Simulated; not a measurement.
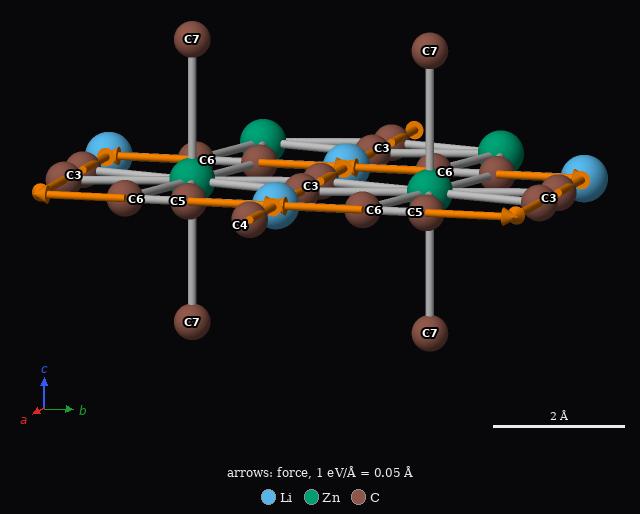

Starting geometry of a crystal of LiZnC5 (a generated structure, set up in P4/mmm) (coarse preliminary run) with the computed forces as orange arrows. Style: ball-and-stick. Shown: the atoms within 4.2 Å of the atom that moves most (axes of the cell of the calculation), slightly off an axis.

The calculation used DFT PBE, scalar-relativistic, plane waves, PAW.

Input
```yaml
crystal:
  lattice:
    - [3.80363844, 0.0, 0.0]
    - [0.0, 3.80363844, 0.0]
    - [0.0, 0.0, 4.38966246]
  atoms:
    - { symbol: Li, position: [0.5, 0.5, 0.0] }
    - { symbol: Zn, position: [0.0, 0.0, 0.0] }
    - { symbol: C, position: [0.13383869, 0.5, 0.0] }
    - { symbol: C, position: [0.86616131, 0.5, 0.0] }
    - { symbol: C, position: [0.5, 0.13383869, 0.0] }
    - { symbol: C, position: [0.5, 0.86616131, 0.0] }
    - { symbol: C, position: [0.0, 0.0, 0.5] }
basis:
  ecutwfc: 420
kpoints:
  mp_grid: { grid: [4, 4, 4] }
hamiltonian:
  xc: pbe
scf:
  occupations: { method: gaussian, width: 0.1 }
  lower_state_search: "off"
output:
  forces: true
  stress: true
  eigenvalues: true
relax:
  adjacent_minimum: "off"
  f_tol: 0.04
  max_steps: 70
  cell: { stress_tol: 0.4 }
```

Launched with:
```bash
dft run input.yaml --threads 1 --pin off --max-ram 2048MiB --backend cpu --events-out ev --progress --plain --runs-dir out
```

Is this structure relaxed? If not, where do the atoms go?

Answer. It isn't relaxed: the largest force vector, on C atoms, is 29.62 eV/Å. Measured relative to the changing cell, the final displacements run against the starting forces (cosine between the two patterns −1.00). The largest moves relative to the cell, 0.067 Å, are those of C3, C4, C5 and C6. C4 goes along +a. Li and Zn stay in place. The drawn cell changes as follows: a = b 3.804 → 5.259 Å (+38.3 %), c 4.390 → 3.828 Å (−12.8 %); the volume changes by +66.7 %. Near-neighbour distances that change, for instance: C3–C5 1.970 → 2.818 Å, Zn2–C3 1.969 → 2.706 Å, Li1–C3 1.393 → 1.993 Å, Zn2–C7 2.195 → 1.914 Å. The space group stays P4/mmm (No. 123). After 10 accepted moves (12 points after the start) the energy has fallen by 2874 meV per atom. Largest force component: 30 eV/Å at the start, 0.013 eV/Å at the end. Pressure: 145.37 GPa at the start and 0.26 GPa at the end. At 2 points the geometry stayed and the basis and grid were re-selected for the new cell (energy shift of 162 meV per atom at most each time). Cost: 47 s on 1 thread of Arm Neoverse V1, with other jobs on the host, peak memory 0.34 GiB.

Limits of the set-up: the k-point mesh may be coarse for a cell with partly filled bands.
